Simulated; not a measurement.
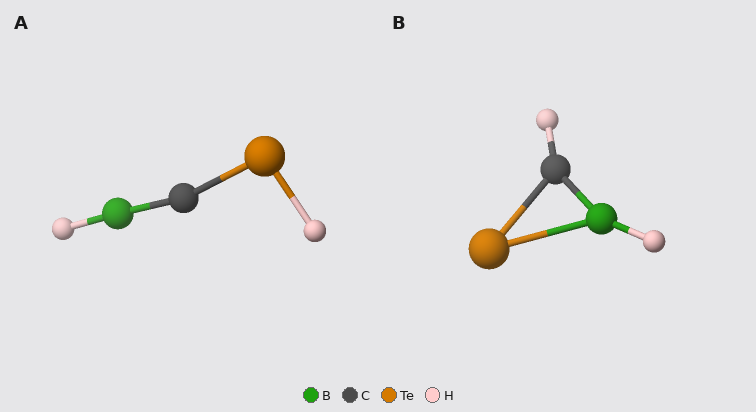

2 stationary structures of one formula. Charge +1, singlet. Geometries: PBE0-D4/def2-TZVP. Electronic energies: RHF-CCSD(T) (frozen core)/def2-TZVPP, without zero-point energy. No frequency run is at hand to confirm each as a minimum.

Rank them by energy, lowest first.

Answer. B is lowest (Cs); A lies 1.966 eV above it.

Give E(B) − E(A) in eV at these levels too: r2SCAN-D4/def2-TZVPP; PBE-D4/def2-TZVPP; B3LYP-D4/def2-TZVPP; PBE0-D4/def2-TZVPP; PBE0-D4/def2-TZVP; RHF-CCSD(T) (frozen core)/def2-TZVPP; ωB97M-V/def2-TZVPP.

| level | E(B) − E(A) (eV) |
| --- | --- |
| r2SCAN-D4/def2-TZVPP | −2.010 |
| PBE-D4/def2-TZVPP | −1.983 |
| B3LYP-D4/def2-TZVPP | −1.866 |
| PBE0-D4/def2-TZVPP | −2.086 |
| PBE0-D4/def2-TZVP | −2.084 |
| RHF-CCSD(T) (frozen core)/def2-TZVPP | −1.966 |
| ωB97M-V/def2-TZVPP | −2.031 |

Time and hardware: 14 timed runs behind this (inputs of 5 atoms) took 1.6 to 26 s of wall time each (median 3.2 s), on 2 threads of Arm Neoverse V2 or Intel Xeon Platinum 8259CL. The hosts were shared, so the times are rough. The program was a development build.
